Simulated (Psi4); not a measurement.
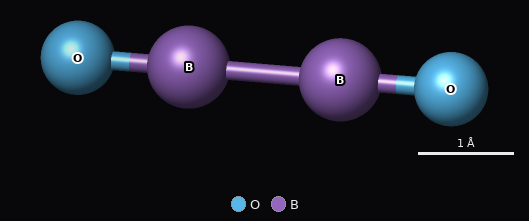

Figure 1. The input geometry (ball-and-stick view, seen at a tilt). Bond lengths as drawn: B–B 1.64 Å and B–O 1.20 Å.

# Excited-state calculation, with input and output: B$_{2}$O$_{2}$

System: B$_{2}$O$_{2}$ (diboron dioxide), SMILES O=BB=O.
Method: TDDFT (wB97X)/cc-pVTZ, RKS (Psi4 1.11).

The geometry comes from this level: PBE0-D4/def2-TZVP.

## Input (calc.dat)
```python
memory 1600 MB

molecule {
  0 1
  O     -0.743090     0.459760     1.817650
  B     -0.302300     0.187070     0.739120
  B      0.302150    -0.186920    -0.739220
  O      0.743230    -0.459920    -1.817550
  symmetry c1
}

set {
  basis cc-pVTZ
  puream true
  scf_type pk
  dft_radial_points 99
  dft_spherical_points 590
  save_jk true
}

from psi4.driver.procrouting.response.scf_response import tdscf_excitations
E, wfn = energy('wb97x', return_wfn=True)
states = tdscf_excitations(wfn, states=5, tda=False)
print_variables()
```

Machine: 1 thread of Intel Xeon @ 2.70GHz, 189 GiB of memory available, shared host.

Command:
```bash
psi4 calc.dat calc.out -n 1
```

## Log
```
Psi4 1.11 release

   => Loading Basis Set <=

    Name: CC-PVTZ
    Role: ORBITAL
    Keyword: BASIS

         ---------------------------------------------------------
                                   SCF
                              RKS Reference
                        1 Threads,   1525 MiB Core
         ---------------------------------------------------------

  ==> Geometry <==

    Molecular point group: c1
    Full point group: C1

    Geometry (in Angstrom), charge = 0, multiplicity = 1:

       Center              X                  Y                   Z               Mass
    ------------   -----------------  -----------------  -----------------  -----------------
         O           -0.743100885192     0.459776808309     1.817640768833    15.994914619570
         B           -0.302310885192     0.187086808309     0.739110768833    11.009305360000
         B            0.302139114808    -0.186903191691    -0.739229231167    11.009305360000
         O            0.743219114808    -0.459903191691    -1.817559231167    15.994914619570

  Running in c1 symmetry.

  Rotational constants: A = 23419425.16908  B =      0.11632  C =      0.11632 [cm^-1]
  Rotational constants: A = 702096703638.59094  B =   3487.12334  C =   3487.12332 [MHz]
  Nuclear repulsion =   66.762222931000380

  Charge       = 0
  Multiplicity = 1
  Electrons    = 26
  Nalpha       = 13
  Nbeta        = 13

  ==> Algorithm <==

  SCF Algorithm Type is PK.
  DIIS enabled.
  MOM disabled.
  Fractional occupation disabled.
  Guess Type is SAD.
  Energy threshold   = 1.00e-06
  Density threshold  = 1.00e-06
  Integral threshold = 1.00e-12

  ==> Primary Basis <==

  Basis Set: CC-PVTZ
    Blend: CC-PVTZ
    Number of shells: 40
    Number of basis functions: 120
    Number of Cartesian functions: 140
    Spherical Harmonics?: true
    Max angular momentum: 3

  ==> DFT Potential <==

   => LibXC <=

    Version 7.1.2

   => Composite Functional: WB97X <=

    wB97X Hyb-GGA Exchange-Correlation Functional

    Deriv               =              1
    GGA                 =           TRUE
    Meta                =          FALSE

    Exchange Hybrid     =           TRUE
    MP2 Hybrid          =          FALSE

   => Exchange-Correlation Functionals <=

    1.0000   wB97X range-separated functional

   => Exact (HF) Exchange <=

    0.8423            HF,LR [omega = 0.3000]
    0.1577               HF

   => LibXC Density Thresholds  <==

    XC_HYB_GGA_XC_WB97X:  1.00E-14

   => Molecular Quadrature <=

    Radial Scheme          =       TREUTLER
    Pruning Scheme         =           NONE
    Nuclear Scheme         =       TREUTLER

    Blocking Scheme        =         OCTREE
    BS radius alpha        =              1
    Pruning alpha          =              1
    Radial Points          =             99
    Spherical Points       =            590
    Total Points           =         223922
    Total Blocks           =           1696
    Max Points             =            256
    Max Functions          =            120
    Weights Tolerance      =       1.00E-15

  ==> Integral Setup <==

  Using in-core PK algorithm.
   Calculation information:
      Number of atoms:                   4
      Number of AO shells:              40
      Number of primitives:            104
      Number of atomic orbitals:       140
      Number of basis functions:       120

      Integral cutoff                 1.00e-12
      Number of threads:                 1

  Performing in-core PK
  Using 79072290 doubles for integral storage.
  We computed 302115 shell quartets total.
  Whereas there are 336610 unique shell quartets.

  Computing range-separated integrals for PK
  We computed 302115 wK shell quartets total.
  Whereas there are 336610 wK unique shell quartets.

  ==> DiskJK: Disk-Based J/K Matrices <==

    J tasked:                  Yes
    K tasked:                  Yes
    wK tasked:                 Yes
    Omega:               3.000E-01
    Memory [MiB]:             1029
    Schwarz Cutoff:          1E-12

  Cached 16.7% of DFT collocation blocks in 0.101 [GiB].

  Minimum eigenvalue in the overlap matrix is 5.1898052962E-04.
  Reciprocal condition number of the overlap matrix is 1.0722034728E-04.
    Using symmetric orthogonalization.

  ==> Pre-Iterations <==

  SCF Guess: Superposition of Atomic Densities via on-the-fly atomic UHF (no occupation information).

   -------------------------
    Irrep   Nso     Nmo
   -------------------------
     A        120     120
   -------------------------
    Total     120     120
   -------------------------

  ==> Iterations <==

                        Total Energy        Delta E     RMS |[F,P]|

   @RKS iter SAD:  -198.82719632568546   -1.98827e+02   0.00000e+00
   @RKS iter   1:  -199.97804348986040   -1.15085e+00   7.44893e-03 ADIIS/DIIS
   @RKS iter   2:  -199.54771858418908    4.30325e-01   1.16440e-02 ADIIS/DIIS
   @RKS iter   3:  -200.24965168111555   -7.01933e-01   4.51632e-04 ADIIS/DIIS
   @RKS iter   4:  -200.25100266546116   -1.35098e-03   1.35584e-04 ADIIS/DIIS
   @RKS iter   5:  -200.25109175156101   -8.90861e-05   2.50946e-05 DIIS
   @RKS iter   6:  -200.25109573991108   -3.98835e-06   2.83348e-06 DIIS
   @RKS iter   7:  -200.25109583906510   -9.91540e-08   4.35109e-07 DIIS
  Energy and wave function converged.

  ==> Post-Iterations <==

   Electrons on quadrature grid:
      Ntotal   =   25.9999999563 ; deviation = -4.366e-08

    Orbital Energies [Eh]
    ---------------------

    Doubly Occupied:

       1A    -19.238440     2A    -19.238432     3A     -6.913973
       4A     -6.913446     5A     -1.150469     6A     -1.149703
       7A     -0.655430     8A     -0.567389     9A     -0.553301
      10A     -0.519609    11A     -0.519609    12A     -0.493919
      13A     -0.493919

    Virtual:

      14A     -0.005333    15A     -0.005333    16A      0.122070
      17A      0.135907    18A      0.211981    19A      0.211981
      20A      0.237089    21A      0.237089    22A      0.256553
      23A      0.303096    24A      0.305511    25A      0.305511
      26A      0.390599    27A      0.390599    28A      0.419906
      29A      0.568479    30A      0.568479    31A      0.569880
      32A      0.731354    33A      0.731354    34A      0.759265
      35A      0.760871    36A      0.762158    37A      0.762158
      38A      0.822784    39A      0.822784    40A      1.023180
      41A      1.023180    42A      1.044798    43A      1.059986
      44A      1.194421    45A      1.265854    46A      1.281305
      47A      1.328463    48A      1.328463    49A      1.423426
      50A      1.423426    51A      1.474182    52A      1.474182
      53A      1.639831    54A      1.639831    55A      1.650274
      56A      1.669976    57A      1.669976    58A      1.672461
      59A      1.672461    60A      1.740411    61A      1.740411
      62A      1.744819    63A      1.886553    64A      1.886553
      65A      1.932420    66A      1.932420    67A      1.999571
      68A      1.999571    69A      2.083777    70A      2.083777
      71A      2.113811    72A      2.113811    73A      2.141146
      74A      2.534114    75A      2.565645    76A      2.565645
      77A      2.579871    78A      2.579871    79A      2.675179
      80A      2.951379    81A      2.951379    82A      3.166497
      83A      3.233190    84A      3.233190    85A      3.468687
      86A      3.626484    87A      4.218698    88A      4.218698
      89A      4.434817    90A      4.553848    91A      4.553848
      92A      4.690432    93A      5.230867    94A      5.230867
      95A      5.239321    96A      5.239321    97A      5.427109
      98A      5.427111    99A      5.606061   100A      5.606063
     101A      5.930285   102A      5.998975   103A      5.998975
     104A      6.049767   105A      6.189924   106A      6.189924
     107A      6.400388   108A      6.400389   109A      6.471736
     110A      6.471737   111A      6.850590   112A      6.850590
     113A      6.855657   114A      6.975358   115A      6.975358
     116A      7.056290   117A      7.093892   118A      9.397743
     119A     10.414876   120A     13.420098

    Final Occupation by Irrep:
              A
    DOCC [    13 ]
    NA   [    13 ]
    NB   [    13 ]

  @RKS Final Energy:  -200.25109583906510

   => Energetics <=

    Nuclear Repulsion Energy =             66.7622229310003803
    One-Electron Energy =                -405.1769972112173264
    Two-Electron Energy =                 156.1135165773121685
    DFT Exchange-Correlation Energy =     -17.9498381361603521
    Empirical Dispersion Energy =           0.0000000000000000
    VV10 Nonlocal Energy =                  0.0000000000000000
    Total Energy =                       -200.2510958390651012

Computation Completed

Properties will be evaluated at   0.000000,   0.000000,   0.000000 [a0]

Properties computed using the SCF density matrix

 Multipole Moments:

 ------------------------------------------------------------------------------------
     Multipole            Electronic (a.u.)      Nuclear  (a.u.)        Total (a.u.)
 ------------------------------------------------------------------------------------

 L = 1.  Multiply by 2.5417464519 to convert [e a0] to [Debye]
 Dipole X            :         -0.0004197            0.0001644           -0.0002554
 Dipole Y            :          0.0004464           -0.0001757            0.0002707
 Dipole Z            :         -0.0002737            0.0001134           -0.0001603
 Magnitude           :                                                    0.0004052

 ------------------------------------------------------------------------------------

	total time  =         17 seconds =       0.28 minutes

******************************************************************************************
**********                               WARNING                                **********
**********       The names of excited state variables changed between 1.5       **********
**********     and 1.6. For a quick solution, remove the symmetry specifier     **********
**********   from the variable name. For full details, see 'Notes on Psivars'   **********
**********                        in the documentation.                         **********
******************************************************************************************

         ---------------------------------------------------------
                         TDSCF excitation energies
         ---------------------------------------------------------

  ==> Options <==

     Residual threshold  : 1.0000e-04
     Initial guess       : denominators
     Reference           : RHF
     Solver type         : RPA (Hamiltonian)

  ==> Requested Excitations <==

      5 singlet states with A symmetry

  ==> Seeking the lowest 5 singlet states with A symmetry

                        Generalized Hamiltonian Solver

  ==> Options <==

    Max number of iterations        = 60
    Eigenvector tolerance           = 1.0000e-04
    Max number of expansion vectors = 1000

  => Iterations <=
                              Max[D[value]]     Max[|R|]   # vectors
  HamiltonianSolver iter   1:   2.92043e-01  1.31745e-01     20
  HamiltonianSolver iter   2:   1.43271e-02  3.38447e-02     30
  HamiltonianSolver iter   3:   2.70057e-04  3.55643e-03     40
  HamiltonianSolver iter   4:   2.32759e-06  5.12813e-04     50
  HamiltonianSolver iter   5:   3.46079e-08  5.55098e-05     60      Converged

******************************************************************************************
**********                               WARNING                                **********
**********  Length-gauge rotatory strengths are **NOT** gauge-origin invariant  **********
******************************************************************************************

                                    Excitation Energy         Total Energy        Oscillator Strength             Rotatory Strength
     #   Sym: GS->ES (Trans)        au              eV              au          au (length)    au (velocity)    au (length)    au (velocity)
    ---- -------------------- --------------- --------------- --------------- --------------- --------------- --------------- ---------------
     1        A->A (1 A)       0.25093         6.82822        -200.00016       0.0000          0.0000          0.0000          0.0000
     2        A->A (1 A)       0.25759         7.00928        -199.99351       0.0000          0.0000          0.0000          0.0000
     3        A->A (1 A)       0.25759         7.00928        -199.99351       0.0000          0.0000          0.0000          0.0000
     4        A->A (1 A)       0.27134         7.38363        -199.97975       0.0000          0.0000         -0.0000         -0.0000
     5        A->A (1 A)       0.28004         7.62037        -199.97105       0.0000          0.0000          0.0000          0.0000

Contributing excitations and de-excitations
Only contributions with abs(coeff) > 1.00e-01 will be printed:

Excited State    1 (1 A):   0.25093 au   181.58 nm f = 0.0000
  Sums of squares: Xssq =  1.001773e+00; Yssq =  1.773313e-03; Xssq - Yssq =  1.000000e+00
     10a  ->  19a     0.129143 ( 1.668%)
     11a  ->  18a    -0.129143 ( 1.668%)
     12a  ->  15a     0.691007 (47.749%)
     13a  ->  14a    -0.691007 (47.749%)

Excited State    2 (1 A):   0.25759 au   176.89 nm f = 0.0000
  Sums of squares: Xssq =  1.000755e+00; Yssq =  7.549099e-04; Xssq - Yssq =  1.000000e+00
     10a  ->  19a     0.120526 ( 1.453%)
     11a  ->  18a     0.120526 ( 1.453%)
     12a  ->  15a     0.692862 (48.006%)
     13a  ->  14a     0.692862 (48.006%)

Excited State    3 (1 A):   0.25759 au   176.89 nm f = 0.0000
  Sums of squares: Xssq =  1.000755e+00; Yssq =  7.549083e-04; Xssq - Yssq =  1.000000e+00
     10a  ->  18a    -0.120526 ( 1.453%)
     11a  ->  19a     0.120526 ( 1.453%)
     12a  ->  14a    -0.692862 (48.006%)
     13a  ->  15a     0.692862 (48.006%)

Excited State    4 (1 A):   0.27134 au   167.92 nm f = 0.0000
  Sums of squares: Xssq =  1.001280e+00; Yssq =  1.280136e-03; Xssq - Yssq =  1.000000e+00
     10a  ->  15a    -0.685205 (46.951%)
     11a  ->  14a     0.685205 (46.951%)
     12a  ->  19a    -0.153789 ( 2.365%)
     13a  ->  18a     0.153789 ( 2.365%)

Excited State    5 (1 A):   0.28004 au   162.70 nm f = 0.0000
  Sums of squares: Xssq =  1.000343e+00; Yssq =  3.426415e-04; Xssq - Yssq =  1.000000e+00
     10a  ->  15a     0.688488 (47.402%)
     11a  ->  14a     0.688488 (47.402%)
     12a  ->  19a     0.139277 ( 1.940%)
     13a  ->  18a     0.139277 ( 1.940%)

******************************************************************************************
**********                               WARNING                                **********
**********       The names of excited state variables changed between 1.5       **********
**********     and 1.6. For a quick solution, remove the symmetry specifier     **********
**********   from the variable name. For full details, see 'Notes on Psivars'   **********
**********                        in the documentation.                         **********
******************************************************************************************

  Variable Map:
  ----------------------------------------------------------------------------
  "CURRENT ENERGY"              =>    -200.251095839065
  "CURRENT REFERENCE ENERGY"    =>    -200.251095839065
  "DD SOLVATION ENERGY"         =>       0.000000000000
  "DFT FUNCTIONAL TOTAL ENERGY" =>    -200.251095839065
  "DFT TOTAL ENERGY"            =>    -200.251095839065
  "DFT VV10 ENERGY"             =>       0.000000000000
  "DFT XC ENERGY"               =>     -17.949838136160
  "GRID ELECTRONS ALPHA"        =>      12.999999978170
  "GRID ELECTRONS BETA"         =>      12.999999978170
  "GRID ELECTRONS TOTAL"        =>      25.999999956340
  "NUCLEAR REPULSION ENERGY"    =>      66.762222931000
  "ONE-ELECTRON ENERGY"         =>    -405.176997211217
  "PCM POLARIZATION ENERGY"     =>       0.000000000000
  "PE ENERGY"                   =>       0.000000000000
  "SCF ITERATION ENERGY"        =>    -200.251095839065
  "SCF ITERATIONS"              =>       7.000000000000
  "SCF TOTAL ENERGY"            =>    -200.251095839065
  "TWO-ELECTRON ENERGY"         =>     156.113516577312
  "XC GRID RADIAL POINTS"       =>      99.000000000000
  "XC GRID SPHERICAL POINTS"    =>     590.000000000000
  "XC GRID TOTAL POINTS"        =>  223922.000000000000

  Array Variable Map:
  ----------------------------------------------------------------------------
  "CURRENT DIPOLE"              =>      -0.000255361616 ... -0.000160337156 1 by 3
  "SCF DIPOLE"                  =>      -0.000255361616 ... -0.000160337156 1 by 3
  "SCF TOTAL ENERGIES"          =>    -198.827196325685 ... -200.251095839065 1 by 8

    Psi4 run time: 0:01:21.68
```

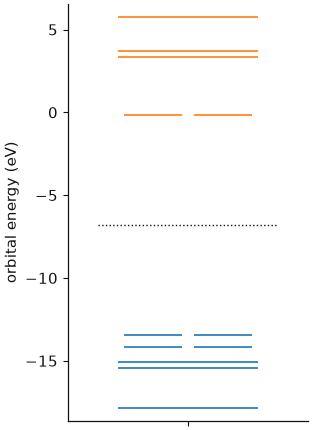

Figure 2. Orbital energies near the frontier; the dotted line parts filled from empty levels, and levels within 0.02 eV of each other stand side by side. Highest filled −13.44 eV, lowest empty −0.15 eV, 13.29 eV apart.

## Key numbers

```json
{"quantity": "outcome", "value": "converged"}
{"quantity": "total energy", "value": "−200.251096 hartree"}
{"quantity": "basis functions", "value": "120"}
{"quantity": "HOMO", "value": "−13.44 eV"}
{"quantity": "LUMO", "value": "−0.15 eV"}
{"quantity": "dipole moment", "value": "0.00 D"}
{"quantity": "lowest excitation", "value": "6.83 eV"}
{"quantity": "wall time", "value": "84 s"}
{"quantity": "peak memory", "value": "0.95 GiB"}
```
